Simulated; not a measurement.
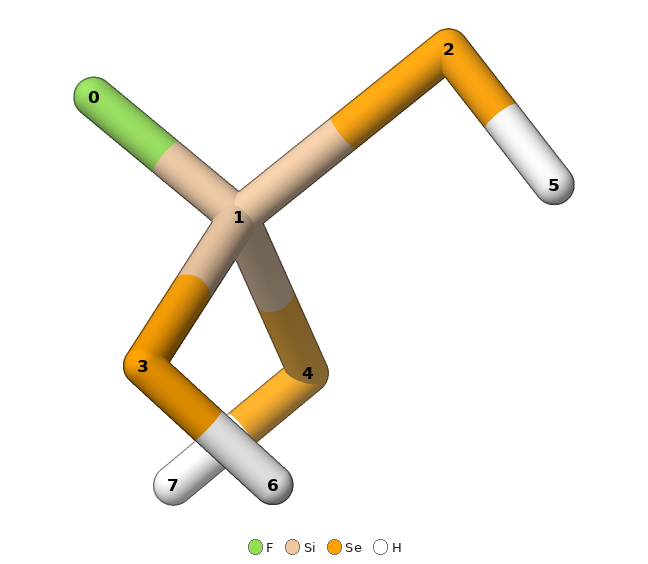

The picture shows the input geometry. Atoms are numbered from 0, in the order of the input.

Input file:

```yaml
crystal:
  periodic: [false, false, false]
  atoms:
    - {symbol: F, position_ang: [1.336710, -1.745420, -0.356038]}
    - {symbol: Si, position_ang: [0.467451, -0.457497, 0.006458]}
    - {symbol: Se, position_ang: [1.577597, 0.436512, 1.769074]}
    - {symbol: Se, position_ang: [0.432875, 0.717407, -1.933466]}
    - {symbol: Se, position_ang: [-1.611687, -0.966424, 0.723030]}
    - {symbol: H, position_ang: [0.658117, 1.581110, 1.814925]}
    - {symbol: H, position_ang: [-0.655558, 1.569751, -1.438856]}
    - {symbol: H, position_ang: [-2.113205, -1.192640, -0.640928]}
basis:
  gaussian: {orbitals: "6-31G*"}
magnetization: {spin_polarized: true, initial_magnetization: 0}
hamiltonian: {xc: {name: revPBE}}
md: {timestep: 0.5 fs, n_steps: 20, ensemble: nvt_nose_hoover, temperature: 300, initial_velocities: maxwell_boltzmann, seed: 45}
```

It was started with:

```sh
dft run in.yaml --threads 4 --pin off --events-out ev --progress --plain --max-ram 11315MiB
```

Result (its end):

```
mean field -206652.99244948 eV, -7594.3573980891 hartree, gradient 2.3e-5 eV, S^2 0.000000; 1 other end points of the search recorded, 0 dependent functions left out
the calculation of the forces begins
reference -206652.99249742 eV, -7594.3573998508 hartree; 64, 64 occupied and 81, 81 virtual orbitals, 1574 factors
md step    20: t =    10.00 fs  T =   194.4 K  F+E_penalty+E_count = -206652.99244948 eV  E_kin = 0.150757 eV  conserved = -206652.84188678 eV  (49 SCF iters)
Total energy: -206652.99249742 eV, -7594.3573998508 hartree
Atom 0 at     1.335641    -1.790725    -0.305053 Å, force    -0.360344     0.524006    -0.141866 eV/Å
Atom 1 at     0.422904    -0.437455     0.004691 Å, force     1.277227    -0.806214     0.319994 eV/Å
Atom 2 at     1.603236     0.444822     1.767516 Å, force    -0.636614     0.626798     0.166883 eV/Å
Atom 3 at     0.436312     0.727018    -1.937306 Å, force    -0.861463     1.065022    -0.175314 eV/Å
Atom 4 at    -1.624152    -0.980917     0.716437 Å, force    -0.897713    -0.292339    -0.539233 eV/Å
Atom 5 at     0.525984     1.519008     1.924006 Å, force     0.567074    -0.383089     0.037711 eV/Å
Atom 6 at    -0.648703     1.735141    -1.427058 Å, force     0.887883    -0.842093    -0.389130 eV/Å
Atom 7 at    -2.028007    -1.269017    -0.734084 Å, force     0.023950     0.107908     0.720955 eV/Å
Dipole moment:    -0.380804     0.306215    -0.074089 e Å
```

The calculation finished and met its thresholds.

The calculation behind this (8 atoms in its input) took 48 s of wall time on 4 threads of Intel Xeon Platinum 8375C. The host was shared, and the program was a development build.
